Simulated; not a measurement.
# Bands of SbI₃ bilayer along high-symmetry lines

SbI₃ bilayer; a = 7.218 Å in the plane. The bands below were calculated with the PBEsol functional (a plane-wave cutoff of 420 eV and 12 × 12 × 1 k-points). Zero is the top of the valence band.

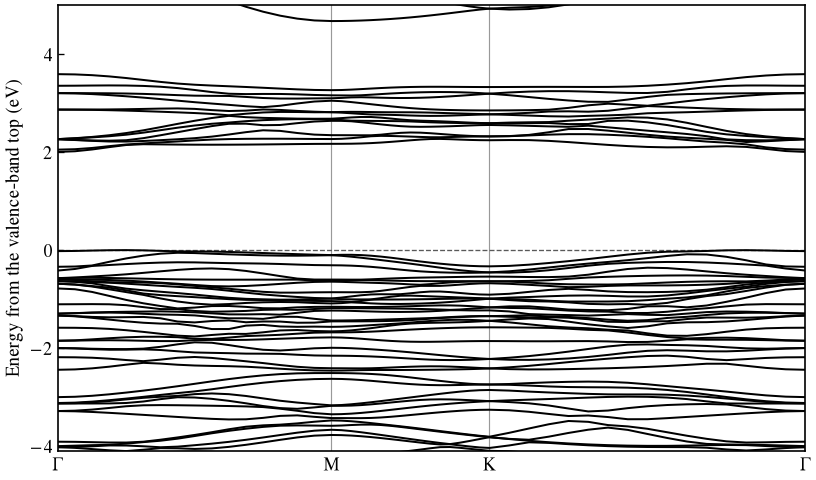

On the lines shown, the highest filled state is between Γ and M (about 25 % of the way from Γ), the lowest empty one at Γ. That makes an indirect gap of 2.01 eV. Vertical transitions start at 2.03 eV, at Γ. Another maximum, between Γ and K (about 19 % of the way from Γ), lies only 1 meV lower. Gaps from PBEsol tend to fall short of measured ones, often by a third or more. Spin–orbit coupling is left out.

Cost of the run (SCF, bands and DOS, PBEsol-D3(BJ), SbI3, 16 atoms, k-mesh 12×12×1, cutoff 420 eV): 9.4 min of wall time on 4 threads of Arm Neoverse V2, shared host.
